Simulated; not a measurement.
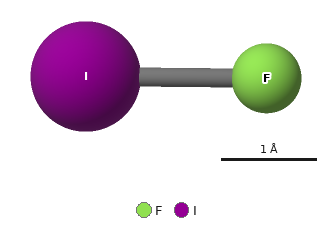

Figure 1. The input geometry (ball-and-stick view, seen on its broad side).

# Single-point calculation, with input and output: IF (charge +1)

The run: single-point calculation of IF (iodine monofluoride), charge +1, multiplicity 2. Method and program: PBE0/def2-SVP, UKS, core potentials def2-SVP.

The geometry is that of the parent species in another charge or spin state.

## What the program printed
```
Functional definition: PBE0
  name "PBE0"
  parameter a = 0.25
  parameter kappa = 0.804
  parameter beta = 0.06672455060314922
  exchange = (1 - a)*pbe_x(kappa = kappa, mu = beta*pi^2/3) + a*exact_x
  correlation = pbe_c(beta = beta)
460 factors; integrals over basis functions are off by at most 3.1e-4 eV
mean field evaluation 1: about -10789.3082 eV, gradient 5.6e1 eV
mean field evaluation 2: about -10709.8040 eV, gradient 1.4e2 eV
mean field evaluation 4: about -10800.9578 eV, gradient 5.4e0 eV
mean field evaluation 8: about -10801.1280 eV, gradient 3.3e-1 eV
mean field evaluation 16: about -10801.1285 eV, gradient 4.6e-4 eV
mean field -10801.12854828 eV, -396.9341528816 hartree, gradient 4.1e-5 eV, S^2 0.752302; 1 other end points of the search recorded, 0 dependent functions left out
reference -10801.12856645 eV, -396.9341535490 hartree; 17, 16 occupied and 23, 24 virtual orbitals, 460 factors
Total energy: -10801.12856645 eV, -396.9341535490 hartree
```

This output came from the following input.

## Input
```yaml
crystal:
  periodic: [false, false, false]
  atoms:
    - {symbol: F, position_ang: [0.000000, 0.000000, 0.000000]}
    - {symbol: I, position_ang: [0.000000, 0.000000, 1.909759]}
basis:
  gaussian:
    orbitals: def2-SVP
    final_grid: {core_spheres: 6, valence_spheres: 5, degree: 23}
total_charge: 1
magnetization:
  spin_polarized: true
  initial_magnetization: 1
hamiltonian:
  xc: pbe0
```

Run as:
```bash
dft run input.yaml --threads 1 --pin off --max-ram 3480MiB --events-out events.jsonl --progress --plain --runs-dir runs
```

## Key numbers

| quantity | value |
| --- | --- |
| outcome | converged |
| total energy | −396.934154 hartree |
| basis functions | 40 |
| ⟨S²⟩ | 0.752 |
| SCF solution under orbital rotations | stable |
| hardware | 1 thread of Intel Xeon (Sapphire Rapids), 16 GiB of memory available, shared host |
| wall time | 0.62 s |
| peak memory | 0.1 GiB |
